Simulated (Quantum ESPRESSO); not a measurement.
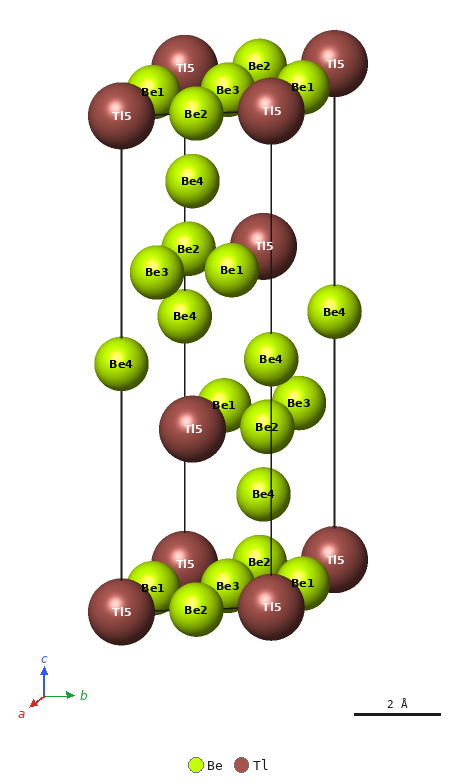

The structure as given in the input (spheres-only view of the cell 3 times as large as that of the calculation, set on its symmetry axes, seen at an oblique angle; atoms are numbered from 1 in the order of the input). An atom can appear more than once, as a periodic image.

# Band-structure run of Be₄Tl (part 1 of 3)

- system: Be₄Tl (R-3m, 5 atoms in the cell)
- method: Kohn-Sham DFT of a periodic cell, PBE with D3, GBRV 1.5 LDA, no spin polarisation (Quantum ESPRESSO 7.5)

The structure was built on a prototype by a generator; it need not be a known phase. Some settings of this run were made unusual or wrong on purpose.

**What the program printed**
```
This program is part of the open-source Quantum ESPRESSO suite
     for quantum simulation of materials; please cite
         "P. Giannozzi et al., J. Phys.:Condens. Matter 21 395502 (2009);
         "P. Giannozzi et al., J. Phys.:Condens. Matter 29 465901 (2017);
         "P. Giannozzi et al., J. Chem. Phys. 152 154105 (2020);
          URL
     in publications or presentations arising from this work. More details at

     IMPORTANT: XC functional enforced from input :
     Exchange-correlation= PBE
                           (   1   4   3   4   0   0   0)
     Any further DFT definition will be discarded
     Please, verify this is what you really want

     Message from routine setup:
     using ibrav=0 with symmetry is DISCOURAGED, use correct ibrav instead

     G-vector sticks info
     --------------------
     sticks:   dense  smooth     PW     G-vecs:    dense   smooth      PW
     Sum        1541     773    251                34505    12261    2305

     Using Slab Decomposition

     bravais-lattice index     =            0
     lattice parameter (alat)  =       8.7032  a.u.
     unit-cell volume          =     299.5432 (a.u.)^3
     number of atoms/cell      =            5
     number of atomic types    =            2
     number of electrons       =        29.00
     number of Kohn-Sham states=           22
     kinetic-energy cutoff     =      45.0000  Ry
     charge density cutoff     =     360.0000  Ry
     scf convergence threshold =      1.0E-09
     mixing beta               =       0.5000
     number of iterations used =            8  plain     mixing
     Exchange-correlation= PBE
                           (   1   4   3   4   0   0   0)

     celldm(1)=   8.703227  celldm(2)=   0.000000  celldm(3)=   0.000000
     celldm(4)=   0.000000  celldm(5)=   0.000000  celldm(6)=   0.000000

     crystal axes: (cart. coord. in units of alat)
               a(1) = (   0.382343   0.220746   0.897265 )
               a(2) = (  -0.382343   0.220746   0.897265 )
               a(3) = (   0.000000  -0.441492   0.897265 )

     reciprocal axes: (cart. coord. in units 2 pi/alat)
               b(1) = (  1.307725  0.755016  0.371499 )
               b(2) = ( -1.307725  0.755016  0.371499 )
               b(3) = (  0.000000 -1.510031  0.371499 )

     PseudoPot. # 1 for Be read from file:
     be_lda_v1.4.uspp.F.UPF
     Pseudo is Ultrasoft, Zval =  4.0
     Generated by new atomic code, or converted to UPF format
     Using radial grid of  769 points,  6 beta functions with:
                l(1) =   0
                l(2) =   0
                l(3) =   0
                l(4) =   1
                l(5) =   1
                l(6) =   2
     Q(r) pseudized with 10 coefficients,  rinner =    1.000   1.000   1.000
                                                       1.000   1.000

     PseudoPot. # 2 for Tl read from file:
     tl_lda_v1.2.uspp.F.UPF
     Pseudo is Ultrasoft + core correction, Zval = 13.0
     Generated by new atomic code, or converted to UPF format
     Using radial grid of  899 points,  6 beta functions with:
                l(1) =   0
                l(2) =   0
                l(3) =   1
                l(4) =   1
                l(5) =   2
                l(6) =   2
     Q(r) pseudized with  6 coefficients,  rinner =    1.100   1.100   1.100
                                                       1.100   1.100

     atomic species   valence    mass     pseudopotential
     Be                4.00     9.01220     Be( 1.00)
     Tl               13.00   204.38000     Tl( 1.00)

     12 Sym. Ops., with inversion, found

   Cartesian axes

     site n.     atom                  positions (alat units)
         1        Be     tau(   1) = (   0.0000000   0.2207460   0.8972652  )
         2        Be     tau(   2) = (  -0.1911716  -0.1103730   0.8972652  )
         3        Be     tau(   3) = (   0.1911716  -0.1103730   0.8972652  )
         4        Be     tau(   4) = (   0.0000000   0.0000000   1.3458978  )
         5        Tl     tau(   5) = (   0.0000000   0.0000000   0.0000000  )

     --------------------------------------------
     DFT-D3 Dispersion Correction (3-body terms):
     --------------------------------------------
       Reference C6 values for interpolation:

         atom   Coordination number   C6
         Be         0.000           514.97
         Be         0.981           271.69
         Be         1.970           110.27
         Tl         0.000          1584.48
         Tl         0.927          1557.24
         Tl         1.930           975.48
         Tl         2.942           779.21

       Values used:

         atom   Coordination number  R0_AB[au]  C6      C8
         Be         8.867            2.927    110.27   4913.22
         Be         8.867            2.927    110.27   4913.22
         Be         8.867            2.927    110.27   4913.22
         Be         8.859            2.927    110.27   4913.22
         Tl        15.166            4.075    779.21 142142.15

         Molecular C6 ( Ry / a.u.^6 ) =      4864.83

     number of k points=    85  Gaussian smearing, width (Ry)=  0.1470
                       cart. coord. in units 2pi/alat
        k(    1) = (   0.0000000   0.0000000   0.0000000), wk =   0.0027435
        k(    2) = (   0.0000000  -0.1677812   0.0412777), wk =   0.0164609
        k(    3) = (   0.0000000  -0.3355625   0.0825554), wk =   0.0164609
        k(    4) = (   0.0000000  -0.5033437   0.1238331), wk =   0.0164609
        k(    5) = (   0.0000000  -0.6711249   0.1651108), wk =   0.0164609
        k(    6) = (  -0.1453028  -0.0838906   0.0825554), wk =   0.0164609
        k(    7) = (  -0.1453028  -0.2516719   0.1238331), wk =   0.0329218
        k(    8) = (  -0.1453028  -0.4194531   0.1651108), wk =   0.0329218
        k(    9) = (  -0.1453028  -0.5872343   0.2063885), wk =   0.0329218
        k(   10) = (  -0.1453028   0.7550156  -0.1238331), wk =   0.0329218
        k(   11) = (  -0.1453028   0.5872343  -0.0825554), wk =   0.0329218
        k(   12) = (  -0.1453028   0.4194531  -0.0412777), wk =   0.0329218
        k(   13) = (  -0.1453028   0.2516719  -0.0000000), wk =   0.0164609
        k(   14) = (  -0.2906056  -0.1677812   0.1651108), wk =   0.0164609
        k(   15) = (  -0.2906056  -0.3355625   0.2063885), wk =   0.0329218
        k(   16) = (  -0.2906056  -0.5033437   0.2476662), wk =   0.0329218
        k(   17) = (  -0.2906056   0.8389062  -0.0825554), wk =   0.0329218
        k(   18) = (  -0.2906056   0.6711249  -0.0412777), wk =   0.0329218
        k(   19) = (  -0.2906056   0.5033437   0.0000000), wk =   0.0164609
        k(   20) = (  -0.4359084  -0.2516719   0.2476662), wk =   0.0164609
        k(   21) = (  -0.4359084  -0.4194531   0.2889439), wk =   0.0329218
        k(   22) = (  -0.4359084   0.9227968  -0.0412777), wk =   0.0329218
        k(   23) = (  -0.4359084   0.7550156  -0.0000000), wk =   0.0164609
        k(   24) = (  -0.5812112  -0.3355625   0.3302215), wk =   0.0164609
        k(   25) = (  -0.5812112   1.0066874   0.0000000), wk =   0.0164609
        k(   26) = (  -0.0000000   0.0000000   0.1238331), wk =   0.0054870
        k(   27) = (  -0.0000000  -0.1677812   0.1651108), wk =   0.0164609
        k(   28) = (  -0.0000000  -0.3355625   0.2063885), wk =   0.0164609
        k(   29) = (   0.0000000  -0.5033437   0.2476662), wk =   0.0164609
        k(   30) = (  -0.0000000   0.8389062  -0.0825554), wk =   0.0164609
        k(   31) = (  -0.0000000   0.6711249  -0.0412777), wk =   0.0164609
        k(   32) = (  -0.0000000   0.5033437   0.0000000), wk =   0.0164609
        k(   33) = (  -0.0000000   0.3355625   0.0412777), wk =   0.0164609
        k(   34) = (  -0.1453028  -0.0838906   0.2063885), wk =   0.0164609
        k(   35) = (  -0.1453028  -0.2516719   0.2476662), wk =   0.0329218
        k(   36) = (  -0.1453028  -0.4194531   0.2889439), wk =   0.0329218
        k(   37) = (  -0.1453028   0.9227968  -0.0412777), wk =   0.0329218
        k(   38) = (  -0.1453028   0.7550156  -0.0000000), wk =   0.0329218
        k(   39) = (  -0.1453028   0.5872343   0.0412777), wk =   0.0329218
        k(   40) = (  -0.1453028   0.4194531   0.0825554), wk =   0.0329218
        k(   41) = (  -0.2906056  -0.1677812   0.2889439), wk =   0.0164609
        k(   42) = (  -0.2906056  -0.3355625   0.3302215), wk =   0.0329218
        k(   43) = (  -0.2906056   1.0066874   0.0000000), wk =   0.0329218
        k(   44) = (  -0.2906056   0.8389062   0.0412777), wk =   0.0329218
        k(   45) = (  -0.2906056   0.6711249   0.0825554), wk =   0.0329218
        k(   46) = (  -0.2906056   0.5033437   0.1238331), wk =   0.0329218
        k(   47) = (  -0.4359084  -0.2516719   0.3714992), wk =   0.0164609
        k(   48) = (  -0.4359084   1.0905780   0.0412777), wk =   0.0329218
        k(   49) = (  -0.4359084   0.9227968   0.0825554), wk =   0.0329218
        k(   50) = (  -0.4359084   0.7550156   0.1238331), wk =   0.0329218
        k(   51) = (  -0.4359084   0.5872343   0.1651108), wk =   0.0329218
        k(   52) = (   0.7265141   0.4194531  -0.2889439), wk =   0.0164609
        k(   53) = (   0.7265141   0.2516719  -0.2476662), wk =   0.0329218
        k(   54) = (   0.7265141   0.0838906  -0.2063885), wk =   0.0329218
        k(   55) = (   0.5812112   0.3355625  -0.2063885), wk =   0.0164609
        k(   56) = (   0.5812112   0.1677812  -0.1651108), wk =   0.0329218
        k(   57) = (   0.4359084   0.2516719  -0.1238331), wk =   0.0164609
        k(   58) = (  -0.0000000   0.0000000   0.2476662), wk =   0.0054870
        k(   59) = (  -0.0000000  -0.1677812   0.2889439), wk =   0.0164609
        k(   60) = (  -0.0000000  -0.3355625   0.3302215), wk =   0.0164609
        k(   61) = (  -0.0000000   1.0066874   0.0000000), wk =   0.0164609
        k(   62) = (  -0.0000000   0.8389062   0.0412777), wk =   0.0164609
        k(   63) = (  -0.0000000   0.6711249   0.0825554), wk =   0.0164609
        k(   64) = (  -0.1453028  -0.0838906   0.3302215), wk =   0.0164609
        k(   65) = (  -0.1453028  -0.2516719   0.3714992), wk =   0.0329218
        k(   66) = (  -0.1453028   1.0905780   0.0412777), wk =   0.0329218
        k(   67) = (  -0.1453028   0.9227968   0.0825554), wk =   0.0329218
        k(   68) = (  -0.1453028   0.7550156   0.1238331), wk =   0.0329218
        k(   69) = (  -0.2906056  -0.1677812   0.4127769), wk =   0.0164609
        k(   70) = (  -0.2906056   1.1744686   0.0825554), wk =   0.0329218
        k(   71) = (  -0.2906056   1.0066874   0.1238331), wk =   0.0329218
        k(   72) = (  -0.2906056   0.8389062   0.1651108), wk =   0.0329218
        k(   73) = (   0.8718169   0.5033437  -0.2476662), wk =   0.0164609
        k(   74) = (   0.8718169   0.3355625  -0.2063885), wk =   0.0329218
        k(   75) = (   0.7265141   0.4194531  -0.1651108), wk =   0.0164609
        k(   76) = (   0.0000000  -0.0000000   0.3714992), wk =   0.0054870
        k(   77) = (   0.0000000  -0.1677812   0.4127769), wk =   0.0164609
        k(   78) = (   0.0000000   1.1744686   0.0825554), wk =   0.0164609
        k(   79) = (   0.0000000   1.0066874   0.1238331), wk =   0.0164609
        k(   80) = (  -0.1453028  -0.0838906   0.4540546), wk =   0.0164609
        k(   81) = (  -0.1453028   1.2583593   0.1238331), wk =   0.0329218
        k(   82) = (  -0.1453028   1.0905780   0.1651108), wk =   0.0329218
        k(   83) = (   1.0171197   0.5872343  -0.2063885), wk =   0.0164609
        k(   84) = (  -0.0000000   0.0000000   0.4953323), wk =   0.0054870
        k(   85) = (   0.0000000   1.3422499   0.1651108), wk =   0.0164609

     Dense  grid:    34505 G-vectors     FFT dimensions: (  54,  54,  54)

     Smooth grid:    12261 G-vectors     FFT dimensions: (  40,  40,  40)

     Check: negative core charge=   -0.000003

     Initial potential from superposition of free atoms

     starting charge      28.9959, renormalised to      29.0000

     negative rho (up, down):  4.474E-02 0.000E+00
     Starting wfcs are   29 randomized atomic wfcs

     Self-consistent Calculation

     iteration #  1     ecut=    45.00 Ry     beta= 0.50
     Davidson diagonalization with overlap
     ethr =  1.00E-02,  avg # of iterations =  3.4

     negative rho (up, down):  4.505E-02 0.000E+00

     total energy              =    -256.48853346 Ry
     estimated scf accuracy    <       1.39612843 Ry

     iteration #  2     ecut=    45.00 Ry     beta= 0.50
     Davidson diagonalization with overlap
     ethr =  4.81E-03,  avg # of iterations =  2.1

     negative rho (up, down):  4.593E-02 0.000E+00

     total energy              =    -256.81024735 Ry
     estimated scf accuracy    <       0.09778844 Ry

     iteration #  3     ecut=    45.00 Ry     beta= 0.50
     Davidson diagonalization with overlap
     ethr =  3.37E-04,  avg # of iterations =  2.7

     negative rho (up, down):  4.672E-02 0.000E+00

     total energy              =    -256.84064518 Ry
     estimated scf accuracy    <       0.00619066 Ry

     iteration #  4     ecut=    45.00 Ry     beta= 0.50
     Davidson diagonalization with overlap
     c_bands:  1 eigenvalues not converged
     ethr =  2.13E-05,  avg # of iterations =  5.6

     negative rho (up, down):  4.729E-02 0.000E+00

     total energy              =    -256.84194377 Ry
     estimated scf accuracy    <       0.00046526 Ry

     iteration #  5     ecut=    45.00 Ry     beta= 0.50
     Davidson diagonalization with overlap
     c_bands:  1 eigenvalues not converged
     ethr =  1.60E-06,  avg # of iterations =  4.2

     negative rho (up, down):  4.735E-02 0.000E+00

     total energy              =    -256.84202338 Ry
     estimated scf accuracy    <       0.00005259 Ry

     iteration #  6     ecut=    45.00 Ry     beta= 0.50
     Davidson diagonalization with overlap
     ethr =  1.81E-07,  avg # of iterations =  2.8

     negative rho (up, down):  4.736E-02 0.000E+00

     total energy              =    -256.84203760 Ry
     estimated scf accuracy    <       0.00001740 Ry

     iteration #  7     ecut=    45.00 Ry     beta= 0.50
     Davidson diagonalization with overlap
     ethr =  6.00E-08,  avg # of iterations =  2.1

     negative rho (up, down):  4.737E-02 0.000E+00

     total energy              =    -256.84204142 Ry
     estimated scf accuracy    <       0.00000024 Ry
```

The PBE+D3 band structure behind this (5 atoms in its input) needed 49 s of wall time on one thread of Intel Xeon 6975P-C (Granite Rapids). The command was `OMP_NUM_THREADS=1 pw.x -in pw.in > pw.out`. The host was shared, so the time is rough.
